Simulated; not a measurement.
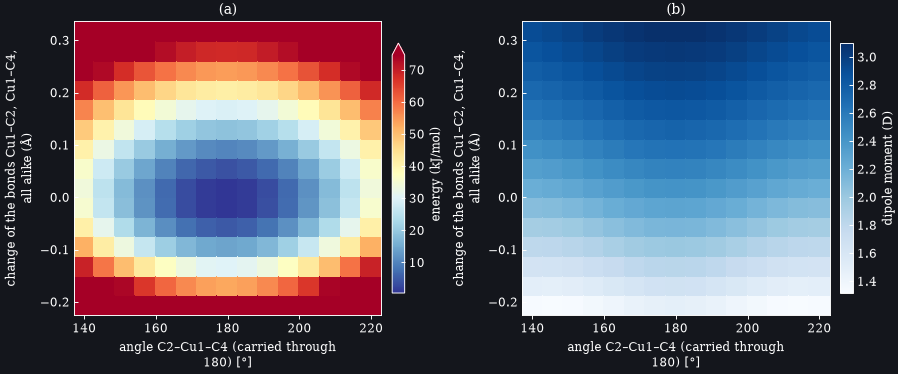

Cu(CO)Me (C2H3CuO). 
- First axis: angle C2–Cu1–C4 (carried through 180). Second axis: change of the bonds Cu1–C2, Cu1–C4, all alike.
- Nothing is relaxed (all other coordinates rigid).
- The grid has 15 × 15 points.
- Points are written as (first, second).
- All energies are given in kJ/mol relative to the relaxed molecule at the same level.
- Computed with RKS PBE-D4/def2-SVP.

Panel (a) is the energy and panel (b) the computed dipole moment on the same grid.

The picture shows one coloured cell a grid point, one colour for all values above the top of the scale.

### How does the dipole moment vary over the map, and what is it at the lowest grid point?

Leaving out the highest fifth of the energies, it runs from 1.51 D at (151.4°, −0.168 Å) to 3.04 D at (180.0°, 0.280 Å). At the lowest grid point, (180.0°, 0.019 Å), it is 2.42 D.

Run time: the run behind this (7 atoms in its input) needed 8.9 min of wall time on one thread of AMD EPYC 7R13 (Zen 3). The host was shared, so the time is rough. The program was a development build.
